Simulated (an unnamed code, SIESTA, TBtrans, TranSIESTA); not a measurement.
# Green-function transport: Pb(111) with the stacking steps - - - -, part 3 of 4

A study of how the conductance of Pb(111) with the stacking steps - - - - changes with the level of theory. The current runs along the third cell vector; the first and last atoms are layers of the leads.

SIESTA 5.4.2, TranSIESTA 5.4.2, TBtrans 5.4.2 and the unnamed code; PBE, numerical atomic orbitals (DZP), PseudoDojo norm-conserving files converted to PSML; other levels are named step by step (the session's first sound run).

So far, transmission at the Fermi level: step 4 (transmission at zero bias, case PBE, DZP) 1.06; step 5 (unnamed code, PBE, case plane waves) 1.05. Also open channels of the lead: step 4 1.23.

## Step 6: Self-consistent junction, 0 V, case basis TZP

This step: PBE, numerical atomic orbitals (TZP), PseudoDojo norm-conserving files converted to PSML; open system by non-equilibrium Green functions (TranSIESTA 5.4.2).

Changed here: basis TZP. A smaller basis is cheaper as a rule and a larger one more complete; the conductance shows what that is worth. The electrode was run again at this level first.

The input, DEV.fdf:

```
SystemLabel DEV
NumberOfAtoms 17
NumberOfSpecies 1
%block ChemicalSpeciesLabel
  1 82 Pb
%endblock ChemicalSpeciesLabel
LatticeConstant 1.0 Ang
%block LatticeVectors
  3.556747 0.000000 0.000000
  1.778374 3.080233 0.000000
  0.000000 0.000000 49.369222
%endblock LatticeVectors
AtomicCoordinatesFormat Ang
%block AtomicCoordinatesAndAtomicSpecies
  0.000000 0.000000 1.452036 1
  1.778374 1.026744 4.356108 1
  3.556747 2.053489 7.260180 1
  0.000000 0.000000 10.164251 1
  1.778374 1.026744 13.068323 1
  3.556747 2.053489 15.972395 1
  1.778374 1.026744 18.876467 1
  0.000000 0.000000 21.780539 1
  3.556747 2.053489 24.684611 1
  1.778374 1.026744 27.588683 1
  3.556747 2.053489 30.492754 1
  0.000000 0.000000 33.396826 1
  1.778374 1.026744 36.300898 1
  3.556747 2.053489 39.204970 1
  0.000000 0.000000 42.109042 1
  1.778374 1.026744 45.013114 1
  3.556747 2.053489 47.917186 1
%endblock AtomicCoordinatesAndAtomicSpecies
XC.Functional GGA
XC.Authors PBE
PAO.BasisSize TZP
PAO.EnergyShift 0.01 Ry
PAO.SplitNorm 0.15
Mesh.Cutoff 250 Ry
ElectronicTemperature 300 K
Spin non-polarized
MaxSCFIterations 200
SCF.MustConverge true
SCF.DM.Tolerance 0.002
SCF.H.Tolerance 0.03 eV
TS.SCF.DM.Tolerance 0.0001
TS.SCF.H.Tolerance 2.205e-04 Ry
SCF.Mixer.Method Pulay
SCF.Mixer.Weight 0.05
SCF.Mixer.History 10
WriteMullikenPop 1
%block kgrid.MonkhorstPack
  8 0 0 0.0
  0 8 0 0.0
  0 0 2 0.0
%endblock kgrid.MonkhorstPack
%block TS.Elecs
  Left
  Right
%endblock TS.Elecs
%block TS.Elec.Left
  HS ELEC.TSHS
  DM-init bulk
  chemical-potential Left
  semi-inf-direction -A3
  electrode-position 1
  bulk true
  Eta 0.0001 eV
  Out-of-core true
  tbt.Out-of-core false
%endblock TS.Elec.Left
%block TS.Elec.Right
  HS ELEC.TSHS
  DM-init bulk
  chemical-potential Right
  semi-inf-direction +A3
  electrode-position end -1
  bulk true
  Eta 0.0001 eV
  Out-of-core true
  tbt.Out-of-core false
%endblock TS.Elec.Right
%block TS.ChemPots
  Left
  Right
%endblock TS.ChemPots
%block TS.ChemPot.Left
  mu V/2
  contour.eq
    begin
      C-Left
      T-Left
    end
%endblock TS.ChemPot.Left
%block TS.Contour.C-Left
  part circle
  from -40.0 eV + V/2 to -10 kT + V/2
  points 25
  method g-legendre
%endblock TS.Contour.C-Left
%block TS.Contour.T-Left
  part tail
  from prev to inf
  points 10
  method g-fermi
%endblock TS.Contour.T-Left
%block TS.ChemPot.Right
  mu -V/2
  contour.eq
    begin
      C-Right
      T-Right
    end
%endblock TS.ChemPot.Right
%block TS.Contour.C-Right
  part circle
  from -40.0 eV - V/2 to -10 kT - V/2
  points 25
  method g-legendre
%endblock TS.Contour.C-Right
%block TS.Contour.T-Right
  part tail
  from prev to inf
  points 10
  method g-fermi
%endblock TS.Contour.T-Right
TS.Elecs.Neglect.Principal true
TS.Contours.Eq.Pole 2.5 eV
%block TS.Contours.nEq
  neq
%endblock TS.Contours.nEq
%block TS.Contour.nEq.neq
  part line
  from -|V|/2 - 5 kT to |V|/2 + 5 kT
  delta 0.02 eV
  method mid-rule
%endblock TS.Contour.nEq.neq
Diag.ParallelOverK true
SaveElectrostaticPotential true
DM.UseSaveDM true
SolutionMethod transiesta
TS.Voltage 0 eV
TS.SCF.dQ.Converge false
TS.Contours.nEq.Eta 0.005 eV
```

Launch:

```
> OMP_NUM_THREADS=1 mpirun -n 4 siesta DEV.fdf > tzp.scf0.out
```

What it wrote:

```text
[...]
initatomlists: Number of atoms, orbitals, and projectors:     17   374   306
siesta: k-grid: Number of k-points = 77
ts: Voltage                                         =    0.0000 Volts
Attempting to read DM, EDM from TSDE file... Failed...
Attempting to read DM from file... Failed...
InitMesh: MESH = 30 x 30 x 480 = 432000
[...]
iscf     Eharris(eV)        E_KS(eV)     FreeEng(eV)     dDmax    Ef(eV) dHmax(eV)
[...]
ts-scf:   14   -35810.358465   -35810.362438   -35810.362438  0.000222 -3.671434  0.020628
[...]
ts-scf:   16   -35810.366981   -35810.365996   -35810.365996  0.000072 -3.671434  0.003598
ts-q:   153.386    41.386     0.614    41.386     0.614  0.805E-03
ts-scf:   17   -35810.366128   -35810.366070   -35810.366070  0.000028 -3.671434  0.000962
[...]
SCF Convergence by DM+H criterion
max |DM_out - DM_in|         :     0.0000282968
max |H_out - H_in|      (eV) :     0.0009619104
     Q(TS) - Q(dev)          :     0.0008051753
SCF cycle converged after 17 iterations
Total charge                  [Q]  :    238.00081
Excess charge                [dQ]  :  8.05175E-04
siesta:         Total =  -32545.680193
siesta:         Fermi =      -3.671434
Job completed
```

The open region is not held to a fixed charge; it ends 8.1e-4 electron over neutrality, which is small.

## Step 7: Transmission at zero bias, case basis TZP

This step: PBE, numerical atomic orbitals (TZP), PseudoDojo norm-conserving files converted to PSML; open system by non-equilibrium Green functions (TBtrans 5.4.2).

The input, TBT.fdf:

```
TS.Voltage 0 eV
%block TBT.k
  14 0 0 0.0
  0 14 0 0.0
  0 0 1 0.0
%endblock TBT.k
%block TBT.Contour.line
  from -1.02 eV to 1.02 eV
  delta 0.04 eV
  method mid-rule
%endblock TBT.Contour.line
TBT.T.Bulk true
TBT.DOS.Gf true
TBT.T.Eig 0
TBT.Elecs.Eta 0.0001 eV
%include DEV.fdf
```

Launch:

```
> OMP_NUM_THREADS=1 mpirun -n 4 tbtrans TBT.fdf > tzp.tbt0.out
```

What it wrote:

```text
[set-up: chosen lines alone; mixer, timer, moment and ruler lines and repeats of a warning are left out throughout]
                           *  WELCOME TO TBtrans  *
reinit: Reading from file TBT.fdf
reinit: System Label: DEV
tbt: Number of transport k-points = 100
tbt: Electronic temperature (reference)             =  300.0000 K
tbt: No applied bias
tbt:           >> Electrodes <<
tbt: >> Left
tbt:   Chemical shift                               =    0.000000 eV
tbt:   Electronic temperature                       =  300.000000 K
[...]
tbt:   Electronic temperature                       =  300.000000 K
tbt:   Electrode self-energy imaginary Eta          =  0.1000E-03 eV
ts:              >> TBtrans contour <<
 Left principal cell is perfect!
 Right principal cell is perfect!
Region (11): [A]-device
  [ 4 -- 14 ]
  [ 1 -- 3 ]
  [ 4 -- 5 ]
  [ 15 -- 17 ]
  [ 13 -- 14 ]
Region (6): [TRI] device region
tbt: Estimated file size of DEV.TBT.nc: 7.343 MB
[...]
Currents (ensure entire Fermi function window):
Left -> Right, V [V] / I [A]:  0.00000     V /  0.00000     A
Left -> Right, V [V] / P [W]:  0.00000     V /  0.00000     W
```

One spin. The transmission by energy, zero at the Fermi level:

| energy (eV) | transmission |
| --- | --- |
| -1.000 | 0.935 |
| -0.880 | 0.955 |
| -0.760 | 0.966 |
| -0.640 | 1.10 |
| -0.560 | 1.13 |
| -0.520 | 1.11 |
| -0.400 | 1.01 |
| -0.280 | 0.934 |
| -0.160 | 0.973 |
| -0.040 | 1.05 |
| 0.000 | 1.06 |
| 0.040 | 1.08 |
| 0.160 | 1.08 |
| 0.280 | 1.12 |
| 0.400 | 1.20 |
| 0.520 | 1.23 |
| 0.640 | 1.10 |
| 0.760 | 1.07 |
| 0.880 | 1.23 |
| 1.000 | 1.28 |

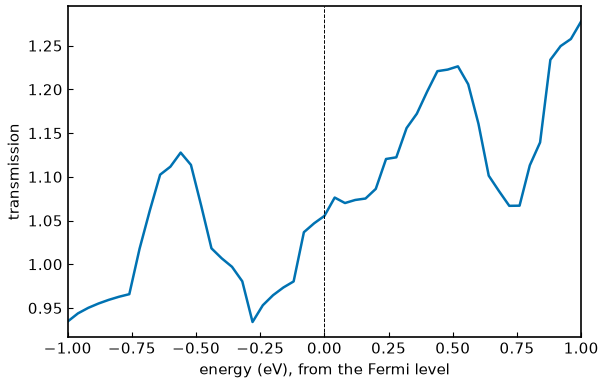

Transmission against energy.

The conductance is 1.06 G0, 0.77 % under that of the case PBE, DZP. Per area that is a resistance of 0.00134 Ω µm², or 0.202 fΩ m² once the contact resistance of the lead's 1.245 channels (thermal mean) is taken off.

## Step 8: The junction at zero bias, case basis SZ

This step: PBE, numerical atomic orbitals (SZ), PseudoDojo norm-conserving files converted to PSML; open system by non-equilibrium Green functions (TranSIESTA 5.4.2).

Changed here: basis SZ. A smaller basis is cheaper as a rule and a larger one more complete; the conductance shows what that is worth. The electrode was run again at this level first.

Changes to DEV.fdf since step 6:

```diff
@@ -34,3 +34,3 @@
 XC.Authors PBE
-PAO.BasisSize TZP
+PAO.BasisSize SZ
 PAO.EnergyShift 0.01 Ry
```

Launch:

```
> OMP_NUM_THREADS=1 mpirun -n 4 siesta DEV.fdf > sz.scf0.out
```

What it wrote:

```text
[...]
initatomlists: Number of atoms, orbitals, and projectors:     17   153   306
siesta: k-grid: Number of k-points = 77
ts: Voltage                                         =    0.0000 Volts
Attempting to read DM, EDM from TSDE file... Failed...
Attempting to read DM from file... Failed...
InitMesh: MESH = 30 x 30 x 480 = 432000
[...]
iscf     Eharris(eV)        E_KS(eV)     FreeEng(eV)     dDmax    Ef(eV) dHmax(eV)
[...]
ts-scf:    9   -35874.287392   -35874.283971   -35874.283971  0.000211 -3.139147  0.011462
[...]
ts-scf:   11   -35874.291734   -35874.287960   -35874.287960  0.000100 -3.139147  0.036534
ts-q:   153.636    41.634     0.363    41.634     0.365 -0.192E-02
ts-scf:   12   -35874.283972   -35874.286028   -35874.286028  0.000061 -3.139147  0.002555
[...]
SCF Convergence by DM+H criterion
max |DM_out - DM_in|         :     0.0000610557
max |H_out - H_in|      (eV) :     0.0025546555
     Q(TS) - Q(dev)          :    -0.0019238383
SCF cycle converged after 12 iterations
Total charge                  [Q]  :    237.99808
Excess charge                [dQ]  : -1.92384E-03
siesta:         Total =  -32527.054931
siesta:         Fermi =      -3.139147
Job completed
```

The open region is not held to a fixed charge; it ends 0.0019 electron under neutrality, which is small.

## Step 9: Transmission at zero bias, case basis SZ

This step: PBE, numerical atomic orbitals (SZ), PseudoDojo norm-conserving files converted to PSML; open system by non-equilibrium Green functions (TBtrans 5.4.2).

TBT.fdf is that of step 7.

Launch:

```
> OMP_NUM_THREADS=1 mpirun -n 4 tbtrans TBT.fdf > sz.tbt0.out
```

What it wrote:

```text
[set-up: chosen lines alone; mixer, timer, moment and ruler lines and repeats of a warning are left out throughout]
                           *  WELCOME TO TBtrans  *
reinit: Reading from file TBT.fdf
reinit: System Label: DEV
tbt: Number of transport k-points = 100
tbt: Electronic temperature (reference)             =  300.0000 K
tbt: No applied bias
tbt:           >> Electrodes <<
tbt: >> Left
tbt:   Chemical shift                               =    0.000000 eV
tbt:   Electronic temperature                       =  300.000000 K
[...]
tbt:   Electronic temperature                       =  300.000000 K
tbt:   Electrode self-energy imaginary Eta          =  0.1000E-03 eV
ts:              >> TBtrans contour <<
 Left principal cell is perfect!
 Right principal cell is perfect!
Region (11): [A]-device
  [ 4 -- 14 ]
  [ 1 -- 3 ]
  [ 4 -- 5 ]
  [ 15 -- 17 ]
  [ 13 -- 14 ]
Region (7): [TRI] device region
tbt: Estimated file size of DEV.TBT.nc: 3.042 MB
[...]
Currents (ensure entire Fermi function window):
Left -> Right, V [V] / I [A]:  0.00000     V /  0.00000     A
Left -> Right, V [V] / P [W]:  0.00000     V /  0.00000     W
```

Hardware: 4 MPI ranks.

One spin. Table of transmission by energy, zero at the Fermi level:

| energy (eV) | transmission |
| --- | --- |
| -1.000 | 0.959 |
| -0.800 | 1.05 |
| -0.640 | 1.22 |
| -0.600 | 1.14 |
| -0.400 | 1.03 |
| -0.200 | 0.988 |
| 0.000 | 1.10 |
| 0.080 | 1.11 |
| 0.200 | 1.11 |
| 0.400 | 1.16 |
| 0.520 | 1.23 |
| 0.600 | 1.19 |
| 0.800 | 1.06 |
| 1.000 | 1.22 |

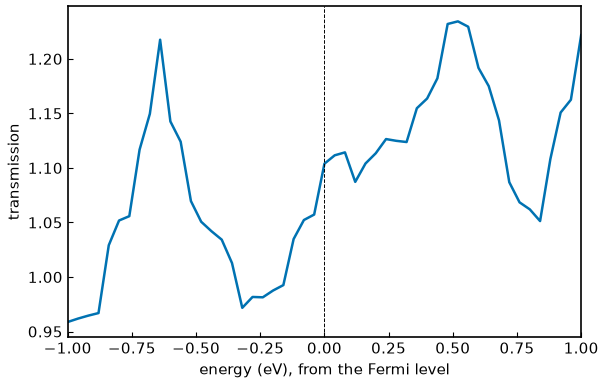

Transmission against energy.

The conductance is 1.09 G0, 2.4 % over that of the case PBE, DZP. Per area that is a resistance of 0.00130 Ω µm², or 0.184 fΩ m² once the contact resistance of the lead's 1.270 channels (thermal mean) is taken off.

## Step 10: Self-consistent junction, 0 V, case energy shift 0.02 Ry

This step: PBE, numerical atomic orbitals (DZP), PseudoDojo norm-conserving files converted to PSML; open system by non-equilibrium Green functions (TranSIESTA 5.4.2).

Changed here: energy shift 0.02 Ry. The energy shift sets how far the orbitals reach: a smaller one gives longer tails, which matter for tunnelling. The electrode was run again at this level first.

Changes to DEV.fdf since step 8:

```diff
@@ -34,4 +34,4 @@
 XC.Authors PBE
-PAO.BasisSize SZ
-PAO.EnergyShift 0.01 Ry
+PAO.BasisSize DZP
+PAO.EnergyShift 0.02 Ry
 PAO.SplitNorm 0.15
```

Launch:

```
> OMP_NUM_THREADS=1 mpirun -n 4 siesta DEV.fdf > short.scf0.out
```

What it wrote:

```text
[...]
initatomlists: Number of atoms, orbitals, and projectors:     17   306   306
siesta: k-grid: Number of k-points = 77
ts: Voltage                                         =    0.0000 Volts
Attempting to read DM, EDM from TSDE file... Failed...
Attempting to read DM from file... Failed...
InitMesh: MESH = 30 x 30 x 480 = 432000
[...]
iscf     Eharris(eV)        E_KS(eV)     FreeEng(eV)     dDmax    Ef(eV) dHmax(eV)
[...]
ts-scf:   10   -35807.644380   -35807.647052   -35807.647052  0.000109 -3.147080  0.014016
[...]
ts-scf:   12   -35807.646207   -35807.648588   -35807.648588  0.000070 -3.147080  0.009097
ts-q:   153.448    41.447     0.553    41.447     0.553  0.186E-03
ts-scf:   13   -35807.650214   -35807.649370   -35807.649370  0.000061 -3.147080  0.001605
[...]
SCF Convergence by DM+H criterion
max |DM_out - DM_in|         :     0.0000609926
max |H_out - H_in|      (eV) :     0.0016049501
     Q(TS) - Q(dev)          :     0.0001859588
SCF cycle converged after 13 iterations
Total charge                  [Q]  :    238.00019
Excess charge                [dQ]  :  1.85959E-04
siesta:         Total =  -32532.496662
siesta:         Fermi =      -3.147080
Job completed
```

Hardware: 4 MPI ranks.

The open region is not held to a fixed charge; it ends 1.9e-4 electron over neutrality, which is small.

## Step 11: Transmission at zero bias, case energy shift 0.02 Ry

This step: PBE, numerical atomic orbitals (DZP), PseudoDojo norm-conserving files converted to PSML; open system by non-equilibrium Green functions (TBtrans 5.4.2).

TBT.fdf is that of step 9.

Launch:

```
> OMP_NUM_THREADS=1 mpirun -n 4 tbtrans TBT.fdf > short.tbt0.out
```

What it wrote:

```text
[set-up: chosen lines alone; mixer, timer, moment and ruler lines and repeats of a warning are left out throughout]
                           *  WELCOME TO TBtrans  *
reinit: Reading from file TBT.fdf
reinit: System Label: DEV
tbt: Number of transport k-points = 100
tbt: Electronic temperature (reference)             =  300.0000 K
tbt: No applied bias
tbt:           >> Electrodes <<
tbt: >> Left
tbt:   Chemical shift                               =    0.000000 eV
tbt:   Electronic temperature                       =  300.000000 K
[...]
tbt:   Electronic temperature                       =  300.000000 K
tbt:   Electrode self-energy imaginary Eta          =  0.1000E-03 eV
ts:              >> TBtrans contour <<
 Left principal cell is perfect!
 Right principal cell is perfect!
Region (11): [A]-device
  [ 4 -- 14 ]
  [ 1 -- 3 ]
  [ 4 -- 5 ]
  [ 15 -- 17 ]
  [ 13 -- 14 ]
Region (6): [TRI] device region
tbt: Estimated file size of DEV.TBT.nc: 6.019 MB
[...]
Currents (ensure entire Fermi function window):
Left -> Right, V [V] / I [A]:  0.00000     V /  0.00000     A
Left -> Right, V [V] / P [W]:  0.00000     V /  0.00000     W
```

One spin. The transmission by energy, zero at the Fermi level:

| energy (eV) | transmission |
| --- | --- |
| -1.000 | 0.938 |
| -0.840 | 0.960 |
| -0.680 | 1.07 |
| -0.560 | 1.14 |
| -0.520 | 1.12 |
| -0.400 | 1.01 |
| -0.240 | 0.957 |
| -0.080 | 1.04 |
| 0.000 | 1.06 |
| 0.080 | 1.07 |
| 0.240 | 1.12 |
| 0.400 | 1.20 |
| 0.480 | 1.23 |
| 0.520 | 1.23 |
| 0.680 | 1.09 |
| 0.840 | 1.17 |
| 1.000 | 1.28 |

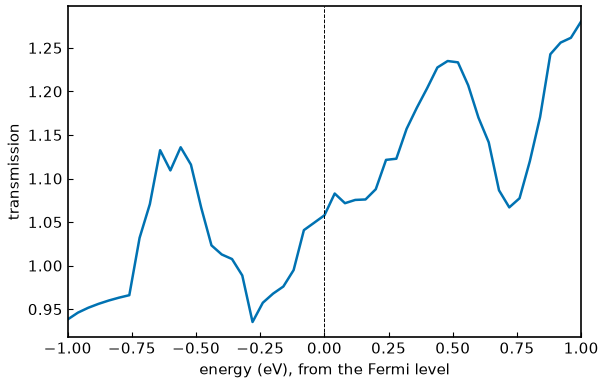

Transmission, plotted against energy.

The conductance is 1.06 G0, within 0.5 % of that of the case PBE, DZP. Per area that is a resistance of 0.00133 Ω µm², or 0.199 fΩ m² once the contact resistance of the lead's 1.246 channels (thermal mean) is taken off.

## Step 12: The junction at zero bias, case periodic cell

This step: PBE, numerical atomic orbitals (DZP), PseudoDojo norm-conserving files converted to PSML; periodic run of the junction (SIESTA 5.4.2).

Changed here: periodic cell. A periodic run needs no contour and no self-energies in its cycle; at zero bias it agrees with the open one where the leads screen well.

Changes to DEV.fdf since step 10:

```diff
@@ -35,3 +35,3 @@
 PAO.BasisSize DZP
-PAO.EnergyShift 0.02 Ry
+PAO.EnergyShift 0.01 Ry
 PAO.SplitNorm 0.15
@@ -42,6 +42,4 @@
 SCF.MustConverge true
-SCF.DM.Tolerance 0.002
-SCF.H.Tolerance 0.03 eV
-TS.SCF.DM.Tolerance 0.0001
-TS.SCF.H.Tolerance 2.205e-04 Ry
+SCF.DM.Tolerance 0.0001
+SCF.H.Tolerance 0.001 eV
 SCF.Mixer.Method Pulay
@@ -139,5 +137,3 @@
 DM.UseSaveDM true
-SolutionMethod transiesta
-TS.Voltage 0 eV
-TS.SCF.dQ.Converge false
-TS.Contours.nEq.Eta 0.005 eV
+SolutionMethod diagon
+TS.HS.Save true
```

Launch:

```
> OMP_NUM_THREADS=1 mpirun -n 4 siesta DEV.fdf > periodic.scf0.out
```

What it wrote:

```text
[...]
initatomlists: Number of atoms, orbitals, and projectors:     17   306   306
siesta: k-grid: Number of k-points = 77
Attempting to read DM from file... Failed...
InitMesh: MESH = 30 x 30 x 480 = 432000
[...]
iscf     Eharris(eV)        E_KS(eV)     FreeEng(eV)     dDmax    Ef(eV) dHmax(eV)
[...]
scf:   14   -32544.700198   -32544.700199   -32544.715034  0.000165 -3.194507  0.003315
   scf:   15   -32544.700199   -32544.700199   -32544.715037  0.000098 -3.194778  0.002291
   scf:   16   -32544.700196   -32544.700198   -32544.715038  0.000111 -3.195121  0.002535
   scf:   17   -32544.700198   -32544.700198   -32544.715039  0.000055 -3.195563  0.000331
[...]
SCF Convergence by DM+H criterion
max |DM_out - DM_in|         :     0.0000554442
max |H_out - H_in|      (eV) :     0.0003314777
SCF cycle converged after 17 iterations
siesta:         Total =  -32544.700198
siesta:         Fermi =      -3.195563
Job completed
```

Counted from each run's Fermi level, the end layer's on-site energies lie 0.0061 eV from those of the bulk electrode, a small step on average.

## Step 13: Transmission at zero bias, case periodic cell

This step: PBE, numerical atomic orbitals (DZP), PseudoDojo norm-conserving files converted to PSML; Hamiltonian of the periodic cell between leads' self-energies (TBtrans 5.4.2).

Changes to TBT.fdf since step 11:

```diff
@@ -1,2 +1,3 @@
 TS.Voltage 0 eV
+TBT.HS DEV.TSHS
 %block TBT.k
```

Launch:

```
> OMP_NUM_THREADS=1 mpirun -n 4 tbtrans TBT.fdf > periodic.tbt0.out
```

What it wrote:

```text
[set-up: chosen lines alone; mixer, timer, moment and ruler lines and repeats of a warning are left out throughout]
                           *  WELCOME TO TBtrans  *
reinit: Reading from file TBT.fdf
reinit: System Label: DEV
tbt: Number of transport k-points = 100
tbt: Electronic temperature (reference)             =  300.0000 K
tbt: No applied bias
tbt:           >> Electrodes <<
tbt: >> Left
tbt:   Chemical shift                               =    0.000000 eV
tbt:   Electronic temperature                       =  300.000000 K
[...]
tbt:   Electronic temperature                       =  300.000000 K
tbt:   Electrode self-energy imaginary Eta          =  0.1000E-03 eV
ts:              >> TBtrans contour <<
 Left principal cell is perfect!
 Right principal cell is perfect!
Region (11): [A]-device
  [ 4 -- 14 ]
  [ 1 -- 3 ]
  [ 4 -- 5 ]
  [ 15 -- 17 ]
  [ 13 -- 14 ]
Region (6): [TRI] device region
tbt: Estimated file size of DEV.TBT.nc: 6.019 MB
[...]
Currents (ensure entire Fermi function window):
Left -> Right, V [V] / I [A]:  0.00000     V /  0.00000     A
Left -> Right, V [V] / P [W]:  0.00000     V /  0.00000     W
```

One spin. Transmission against energy, zero at the Fermi level:

| energy (eV) | transmission |
| --- | --- |
| -1.000 | 0.937 |
| -0.800 | 0.962 |
| -0.640 | 1.14 |
| -0.600 | 1.08 |
| -0.560 | 1.15 |
| -0.400 | 1.02 |
| -0.200 | 0.967 |
| 0.000 | 1.06 |
| 0.200 | 1.09 |
| 0.400 | 1.20 |
| 0.480 | 1.25 |
| 0.600 | 1.18 |
| 0.800 | 1.11 |
| 1.000 | 1.27 |

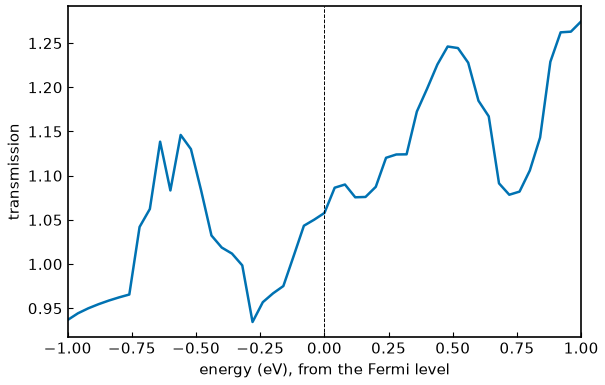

Transmission, plotted against energy.

The conductance is 1.06 G0, within 0.5 % of that of the case PBE, DZP. Per area that is a resistance of 0.00133 Ω µm², or 0.197 fΩ m² once the contact resistance of the lead's 1.248 channels (thermal mean) is taken off.

[end of part 3 of 4]

[Logs are printed without paths, hosts, clocks, repeated set-up lines and the standing remarks that a program may print on its own settings, such as how far it seeks lower states.]

[Hosts, paths, dates, database ids (printed as entryN), source tags and the programs' standing remarks are cut or masked in the printed files.]

[The hand estimate by Mott's formula is printed only where it lies within 25 % of the full integral.]
